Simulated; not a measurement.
# GaCuSe₂: crystal structure

GaCuSe₂ (space group R3̄m, No. 166), a = 3.657 Å and c = 17.802 Å. Cell and atoms were relaxed with LDA.

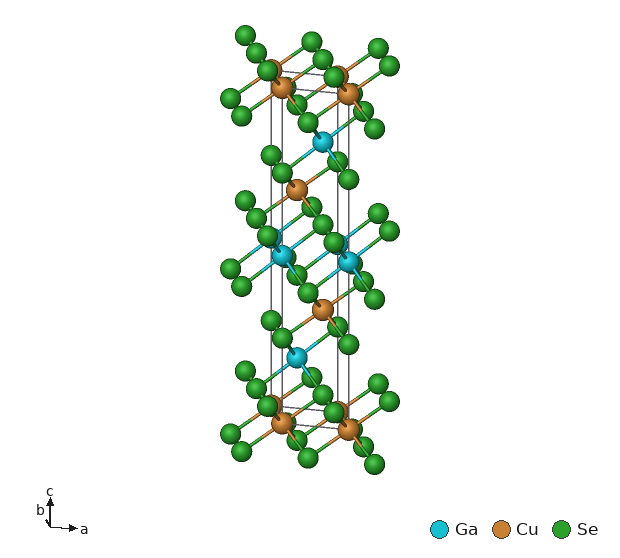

Thin lines mark the conventional cell. Atoms beyond the cell are drawn where they complete the neighbours of those inside.

**By how many Se atoms is Ga surrounded, and in which shape?** Six Se, at the corners of an octahedron, 2.62 Å away.

**By how many Se atoms is Cu surrounded, and in which shape?** Six Se, at the corners of an octahedron, 2.54 Å away.

The structure was constructed for the calculation and doesn't come from an experiment.

The run (cell relaxation, LDA, GaCuSe2, 4 atoms, k-mesh 15×15×15, cutoff 420 eV) took 93 s on 2 threads of Intel Xeon Platinum 8488C (Sapphire Rapids), shared host.
